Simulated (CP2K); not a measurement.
**Core excitations of chloroallene**

Aim: the absorption lines of gas-phase chloroallene (Cl L₂,₃ and C K edges), atom by atom, and how they depend on functional, basis and the core-level correction.

Main program and level: CP2K 2026.2; linear-response TDDFT with core-valence separation, all-electron GAPW.

### Step 1. The starting structure

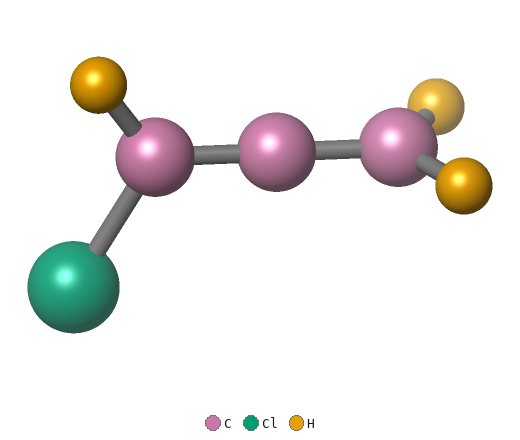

Start, viewed tilted; carbon pink, chlorine teal, hydrogen orange.

Bond lengths: C1–C2 1.299 Å, C2–C3 1.294 Å, C3–Cl4 1.704 Å, C1–H5 1.084 Å, C1–H6 1.084 Å, C3–H7 1.081 Å. Angles: C1–C2–C3 180.0°, C2–C1–H5 120.7°, C2–C1–H6 120.7°, H5–C1–H6 118.6°, C2–C3–Cl4 118.7°, C2–C3–H7 125.9°, Cl4–C3–H7 115.4°.

### Step 2. Geometry

The start structure is a rough guess, built from the bonding pattern.

File run.inp:

```
&GLOBAL
  PROJECT mol
  RUN_TYPE GEO_OPT
  PRINT_LEVEL LOW
  PREFERRED_DIAG_LIBRARY SCALAPACK
&END GLOBAL
&MOTION
  &GEO_OPT
    OPTIMIZER BFGS
    MAX_ITER 60
    MAX_FORCE 6.0E-4
    MAX_DR 6.0E-3
    RMS_DR 3.0E-3
  &END GEO_OPT
&END MOTION
&FORCE_EVAL
  &DFT
    BASIS_SET_FILE_NAME BASIS_MOLOPT_UZH
    POTENTIAL_FILE_NAME POTENTIAL_UZH
    CHARGE 0
    &MGRID
      CUTOFF 320
      REL_CUTOFF 40
    &END MGRID
    &SCF
      EPS_SCF 1.0E-6
      MAX_SCF 60
    &END SCF
    &XC
      &XC_FUNCTIONAL PBE
      &END XC_FUNCTIONAL
    &END XC
  &END DFT
  &SUBSYS
    &CELL
      ABC 12 12 12
      PERIODIC XYZ
    &END CELL
    &TOPOLOGY
      &CENTER_COORDINATES
      &END CENTER_COORDINATES
    &END TOPOLOGY
    &COORD
      C    -1.348200    0.027500    0.042800
      C    -0.056000   -0.086000   -0.017600
      C     1.231400   -0.199000   -0.077800
      Cl    2.188400    1.182900    0.204000
      H    -1.921800    0.292700   -0.838000
      H    -1.872300   -0.112400    0.981400
      H     1.778400   -1.105700   -0.294700
    &END COORD
    &KIND C
      BASIS_SET TZV2P-MOLOPT-PBE-GTH-q4
      POTENTIAL GTH-PBE-q4
    &END KIND
    &KIND Cl
      BASIS_SET TZV2P-MOLOPT-PBE-GTH-q7
      POTENTIAL GTH-PBE-q7
    &END KIND
    &KIND H
      BASIS_SET TZV2P-MOLOPT-PBE-GTH-q1
      POTENTIAL GTH-PBE-q1
    &END KIND
  &END SUBSYS
&END FORCE_EVAL
```

On the command line:

```
$ OMP_NUM_THREADS=2 cp2k.psmp -i run.inp -o run.out
```

Numbers of over 12 decimals in the logs are rounded to 6 here.

What it wrote:

```text
 [... set-up and first SCF ...]
    16 DIIS/Diag.  0.17E-06    1.0     0.00000025       -33.7549070469 -2.97E-12
  *** SCF run converged in    16 steps ***
  Electronic density on regular grids:        -22.0000000000        0.0000000000
  Core density on regular grids:               21.9999999982       -0.0000000018
  Total charge density on r-space grids:       -0.0000000018
  Total charge density g-space grids:          -0.0000000018
  Overlap energy of the core charge distribution:               5.26328e-06
[...]
Total charge density on r-space grids:       -0.0000000018
  Total charge density g-space grids:          -0.0000000018
  Overlap energy of the core charge distribution:               4.06733e-06
  Self energy of the core charge distribution:                -77.915736
  Core Hamiltonian energy:                                     21.545419
  Hartree energy:                                              31.711496
  Exchange-correlation energy:                                 -9.098500
  Total energy:                                               -33.757317
 ENERGY| Total FORCE_EVAL ( QS ) energy [hartree]            -33.757317
```

It took 2 min on 2 threads of Arm Neoverse V2, shared host; peak memory 0.97 GiB.

The optimisation converged. Bond lengths (Å): C1–C2 1.309, C2–C3 1.308, C3–Cl4 1.751, C–H 1.089 to 1.093.

### Step 3. Cl L₂,₃ edge, PBEh(45%), aug-pc-1

One atom of each bonding pattern is excited: Cl4 (bonded to C).

File run.inp:

```
&GLOBAL
  PROJECT mol
  RUN_TYPE ENERGY
  PRINT_LEVEL LOW
  PREFERRED_DIAG_LIBRARY SCALAPACK
&END GLOBAL
&FORCE_EVAL
  &DFT
    BASIS_SET_FILE_NAME EMSL_BASIS_SETS
    POTENTIAL_FILE_NAME POTENTIAL
    AUTO_BASIS RI_XAS MEDIUM
    CHARGE 0
    &MGRID
      CUTOFF 300
      REL_CUTOFF 50
      NGRIDS 5
    &END MGRID
    &QS
      METHOD GAPW
    &END QS
    &POISSON
      PERIODIC NONE
      PSOLVER WAVELET
    &END POISSON
    &SCF
      SCF_GUESS ATOMIC
      EPS_SCF 1.0E-07
      MAX_SCF 60
    &END SCF
    &RELATIVISTIC
      METHOD ZORA
      ZORA_TYPE MP
      TRANSFORMATION ATOM
    &END RELATIVISTIC
    &XC
      &XC_FUNCTIONAL
        &HYB_GGA_XC_PBEH
          _BETA 0.45
        &END HYB_GGA_XC_PBEH
      &END XC_FUNCTIONAL
      &HF
        FRACTION 0.45
        &MEMORY
          MAX_MEMORY 4800
        &END MEMORY
      &END HF
    &END XC
    &XAS_TDP
      &DONOR_STATES
        DEFINE_EXCITED BY_INDEX
        ATOM_LIST 4
        STATE_TYPES 2p
        N_SEARCH 8
        LOCALIZE
      &END DONOR_STATES
      TAMM_DANCOFF T
      N_EXCITED 16
      EXCITATIONS RCS_SINGLET
      EXCITATIONS RCS_TRIPLET
      SOC
      GRID Cl 150 200
      &KERNEL
        RI_REGION 3
        &XC_FUNCTIONAL
          &HYB_GGA_XC_PBEH
            _BETA 0.45
          &END HYB_GGA_XC_PBEH
        &END XC_FUNCTIONAL
        &EXACT_EXCHANGE
          FRACTION 0.45
        &END EXACT_EXCHANGE
      &END KERNEL
    &END XAS_TDP
    &LOCALIZE
    &END LOCALIZE
  &END DFT
  &SUBSYS
    &CELL
      ABC 13 13 13
      PERIODIC NONE
    &END CELL
    &TOPOLOGY
      &CENTER_COORDINATES
      &END CENTER_COORDINATES
    &END TOPOLOGY
    &COORD
      C    -1.369794    0.023191    0.039387
      C    -0.064852   -0.063344   -0.012532
      C     1.237471   -0.169302   -0.068102
      Cl    2.312590    1.185711    0.204050
      H    -1.959868    0.264107   -0.848057
      H    -1.912883   -0.140022    0.973386
      H     1.757336   -1.100341   -0.288133
    &END COORD
    &KIND C
      BASIS_SET aug-pc-1
      POTENTIAL ALL
    &END KIND
    &KIND Cl
      BASIS_SET aug-pc-1
      POTENTIAL ALL
    &END KIND
    &KIND H
      BASIS_SET aug-pc-1
      POTENTIAL ALL
    &END KIND
  &END SUBSYS
&END FORCE_EVAL
```

What it wrote:

```text
[banner, memory and clock lines left out]
 [... set-up lines ...]
 [... banner ...]
 TOTAL NUMBERS AND MAXIMUM NUMBERS
  Total number of            - Atomic kinds:                                   3
                             - Atoms:                                          7
                             - Shell sets:                                    47
                             - Shells:                                        53
                             - Primitive Cartesian functions:                 89
                             - Cartesian basis functions:                    131
                             - Spherical basis functions:                    123
  Maximum angular momentum of the orbital basis functions:                     2
 SCF PARAMETERS         Density guess:                                    ATOMIC
                        max_scf:                                              60
                        max_scf_history:                                       0
                        max_diis:                                              4
                        eps_scf:                                        1.00E-07
                        eps_scf_history:                                0.00E+00
                        eps_diis:                                       1.00E-01
                        eps_eigval:                                     1.00E-05
                        level_shift [a.u.]:                             0.000000
                        Mixing method:                           DIRECT_P_MIXING
                        No outer SCF
 Extrapolation method: initial_guess
 Number of electrons:                                                         38
 Number of occupied orbitals:                                                 19
 Number of molecular orbitals:                                                19
 Number of orbital functions:                                                123
 Number of independent orbital functions:                                    123
 SCF WAVEFUNCTION OPTIMIZATION
  Step     Update method      Time    Convergence         Total energy    Change
     1 P_Mix/Diag. 0.40E+00    5.4     0.37442567      -578.8713903034 -5.79E+02
     2 P_Mix/Diag. 0.40E+00    1.9     0.24697193      -578.4331294290  4.38E-01
     3 P_Mix/Diag. 0.40E+00    1.9     0.15798123      -578.2407137531  1.92E-01
     4 P_Mix/Diag. 0.40E+00    1.9     0.11493031      -578.1521429449  8.86E-02
     5 P_Mix/Diag. 0.40E+00    1.9     0.08057130      -578.1090330916  4.31E-02
     6 DIIS/Diag.  0.44E-02    1.9     0.06695362      -578.0869036591  2.21E-02
     7 DIIS/Diag.  0.62E-03    1.9     0.00130597      -578.0593131591  2.76E-02
     8 DIIS/Diag.  0.11E-02    1.9     0.00316408      -578.0593105482  2.61E-06
     9 DIIS/Diag.  0.25E-03    1.9     0.00037595      -578.0593146947 -4.15E-06
    10 DIIS/Diag.  0.33E-04    1.9     0.00002744      -578.0593148223 -1.28E-07
    11 DIIS/Diag.  0.99E-05    1.8     0.00000555      -578.0593148241 -1.84E-09
    12 DIIS/Diag.  0.39E-05    1.8     0.00000323      -578.0593148242 -1.27E-10
    13 DIIS/Diag.  0.28E-05    1.8     0.00000139      -578.0593148242 -1.27E-11
    14 DIIS/Diag.  0.69E-06    1.9     0.00000064      -578.0593148242 -2.96E-12
    15 DIIS/Diag.  0.31E-06    1.9     0.00000026      -578.0593148242 -1.48E-12
    16 DIIS/Diag.  0.80E-07    1.8     0.00000005      -578.0593148242  0.00E+00
  *** SCF run converged in    16 steps ***
  Electronic density on regular grids:        -25.6546004666       12.3453995334
  Core density on regular grids:               38.0000000000       -0.0000000000
  Hard and soft densities (Lebedev):         -183.4731580231     -171.1277589356
  Total Rho_soft + Rho1_hard - Rho1_soft      -37.9999995540
  Total charge density (r-space):               0.0000004460
  Total Rho_soft + Rho0_soft (g-space):        -0.0000001735
  Overlap energy of the core charge distribution:               1.82819e-05
  Self energy of the core charge distribution:               -290.412088
  Core Hamiltonian energy:                                   -288.445708
  Hartree energy:                                              90.280534
  Exchange-correlation energy:                                 -7.289793
  Hartree-Fock Exchange energy:                               -19.828970
  GAPW| Exc from hard and soft atomic rho1:                   -18.187301
  GAPW| local Eh = 1 center integrals:                        -44.176006
  Total energy:                                              -578.059315
  !===========================================================================!
  !                              XAS TDP                                      !
  !    Starting TDDFPT driven X-rays absorption spectroscopy calculations     !
  !===========================================================================!
  # Create and initialize the XAS_TDP environment
 LOCALIZE| The spread relative to a set of orbitals is computed
 LOCALIZE| Orbitals to be localized: Those with index between          1 and        8
 LOCALIZE| Spread defined by the Berry phase operator
 LOCALIZE| Optimal unitary transformation generated by Jacobi algorithm
  XAS_TDP| Reference calculation: Restricted Closed-Shell Kohn-Sham
  XAS_TDP| Tamm-Dancoff Approximation (TDA): On
  XAS_TDP| Transition Dipole Representation: VELOCITY
  XAS_TDP| EPS_PGF_XAS: 1.0E-05 (= EPS_PGF_ORB)
  XAS_TDP| EPS_FILTER: 1.0E-10
  XAS_TDP| Radial Grid(s) Info: Kind,  na,  nr
                                  Cl, 150, 200
  XAS_TDP| RI Region's Radius:  3.00 Ang
  XAS_TDP| XC Kernel Functional(s) used for the kernel:
 [... set-up lines ...]
  XAS_TDP| Exact Exchange Kernel: Yes
  EXACT_EXCHANGE| Scale: 0.450
  EXACT_EXCHANGE| Potential : Coulomb
  EXACT_EXCHANGE| EPS_SCREENING: 1.0E-08
  XAS_TDP| Overlap matrix occupation:  1.00
  # Localizing core orbitals for better identification
    Spread Functional     sum_in -w_i ln(|z_in|^2)    sum_in w_i(1-|z_in|^2)
                          sum_in w_i(1-|z_in|^2)/n
    Initial Spread (Berry) :                 1.2262234567        1.2235102967
                                             0.1529387871
    Localization by iterative Jacobi rotation
    Localization  for spin   1 converged in   6468 iterations
    Spread Functional     sum_in -w_i ln(|z_in|^2)    sum_in w_i(1-|z_in|^2)
                          sum_in w_i(1-|z_in|^2)/n
    Total Spread (Berry) :                   0.9800036862        0.9784451030
                                             0.1223056379
  # Diagonalize localized MOs wrt the KS matrix in the subspace of each excited
    atom for better donor state identification.
  # Assign the relevant subset of the    8  lowest energy MOs to excited atoms
                    Associated    Associated        Distance to   MO spread (Ang^2)
  Spin  MO index    atom index     atom kind    MO center (Ang)   -w_i ln(|z_ij|^2)
     1         1             4            Cl          1.351E-06           3.130E-03
     1         5             4            Cl          1.598E-03           6.536E-02
     1         6             4            Cl          1.508E-03           5.755E-02
     1         7             4            Cl          1.874E-05           5.747E-02
     1         8             4            Cl          1.830E-05           5.744E-02
  # Integrating the xc kernel on the atomic grids ...
      Excited atom, natoms in RI_REGION:
                 4                    4
  # Computing the RI 3-center Coulomb integrals ...
  # Computing the RI 3-center Exchange integrals for batch    1(/   1) of 1 atoms of kind: Cl
  # Start of calculations for donor state of type 2p for atom   4 of kind Cl
    The following localized MO(s) have been associated with the donor state(s)
    based on the overlap with the components of a minimal STO basis:
                                             Spin   MO index     overlap(sum)
                                                1          6          1.53877
                                                1          7          1.52528
                                                1          8          1.19646
    The next best overlap for spin 1 is 0.00952 for MO with index    5
    Mulliken population analysis retricted to the associated MO(s) yields:
                                                  Spin  MO index     charge
                                                     1         6      1.000
                                                     1         7      1.000
                                                     1         8      1.001
    Calculations done:
    First singlet XAS excitation energy (eV):                199.289660
    First triplet XAS excitation energy (eV):                199.063593
    First SOC XAS excitation energy (eV):                    198.541801
  !===========================================================================!
  !     End of TDDFPT driven X-rays absorption spectroscopy calculations      !
  !===========================================================================!
 ENERGY| Total FORCE_EVAL ( QS ) energy [hartree]           -578.059315
```

Elapsed: 40 s, on 2 threads; peak memory 1.4 GiB.

123 basis functions. The leading line of an atom is its first one with 35 % of the strongest within 2.5 eV of its lowest line over the strength cut. The first lines with a strength over 0.0003, states within 0.01 eV together:

```csv
atom,energy (eV),states,"strength, one atom"
Cl4 (bonded to C),198.69,2,0.0060
,200.21,2,0.0039
,201.12,1,0.0004
,201.66,1,0.0015
,202.17,2,0.0013
,202.31,3,0.0007
,202.62,3,0.0003
```

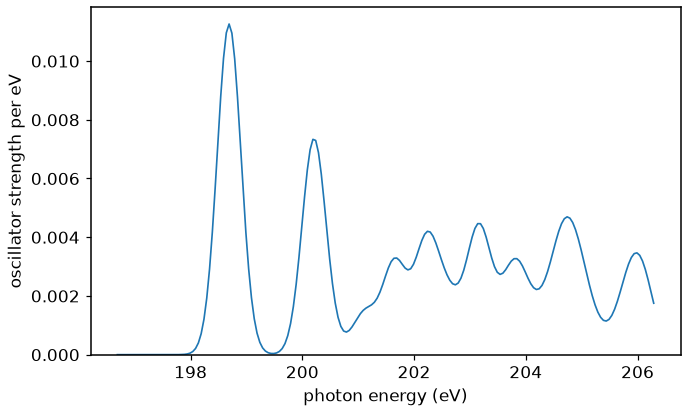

The Cl L₂,₃ spectrum of all atoms, Gaussian full width 0.5 eV.

### Step 4. GW2X correction, Cl L₂,₃ edge

Changed: GW2X switched on. The orbitals of the earlier run with this functional and basis are copied in, so most of the SCF is skipped.

Changes to run.inp since step 3:

```diff
@@ -25,3 +25,3 @@
     &SCF
-      SCF_GUESS ATOMIC
+      SCF_GUESS RESTART
       EPS_SCF 1.0E-07
@@ -72,2 +72,4 @@
       &END KERNEL
+      &GW2X
+      &END GW2X
     &END XAS_TDP
```

What it wrote:

```text
 [... SCF ...]
 Total energy:                                              -578.059315
 [...]
  # Start of calculations for donor state of type 2p for atom   4 of kind Cl
    The following localized MO(s) have been associated with the donor state(s)
    based on the overlap with the components of a minimal STO basis:
                                             Spin   MO index     overlap(sum)
                                                1          6          1.53877
                                                1          7          1.52528
                                                1          8          1.19646
    The next best overlap for spin 1 is 0.00952 for MO with index    5
    Mulliken population analysis retricted to the associated MO(s) yields:
                                                  Spin  MO index     charge
                                                     1         6      1.000
                                                     1         7      1.000
                                                     1         8      1.001
    - GW2X correction for donor MO with spin  1 and MO index    6:
                             iteration                convergence (eV)
                                     1                        9.874881
                                     2                        1.142463
                                     3                        0.006980
      Final GW2X shift for this donor MO (eV):   3.550446
    - GW2X correction for donor MO with spin  1 and MO index    7:
                             iteration                convergence (eV)
                                     1                        9.920823
[...]
Final GW2X shift for this donor MO (eV):   3.647218
    - GW2X correction for donor MO with spin  1 and MO index    8:
                             iteration                convergence (eV)
[...]
2                        1.156797
                                     3                        0.007158
      Final GW2X shift for this donor MO (eV):   3.643975
    Calculations done:
    First singlet XAS excitation energy (eV):                202.933603
    First triplet XAS excitation energy (eV):                202.638209
    First SOC XAS excitation energy (eV):                    202.137802
    Ionization potentials for XPS (GW2X + SOC):              208.509293
                                                             207.090264
                                                             206.935996
  !===========================================================================!
  !     End of TDDFPT driven X-rays absorption spectroscopy calculations      !
  !===========================================================================!
 ENERGY| Total FORCE_EVAL ( QS ) energy [hartree]           -576.817629
```

It took 13 s on 2 threads; peak memory 1.4 GiB.

The closing ENERGY line (-576.818 Ha) differs from the SCF total energy (-578.059 Ha); it is printed after the GW2X step and isn't used here.

The lowest line over the strength cut lies at 202.32 eV, against 198.69 eV (PBEh(45%), aug-pc-1).

Core ionisation energies at this level: Cl4 206.94/207.09/208.51 eV; the 2p½ level lies 1.50 eV above the 2p3/2 pair.

(Continued in part 2 of 2.)

[Banner, clock and machine lines of the logs are left out without a mark of their own.]

[Logs are printed without paths, hosts, clocks, repeated set-up lines and the standing remarks that a program may print on its own settings, such as how far it seeks lower states.]

[Hosts, paths, dates, database ids (printed as entryN), source tags and the programs' standing remarks are cut or masked in the printed files.]
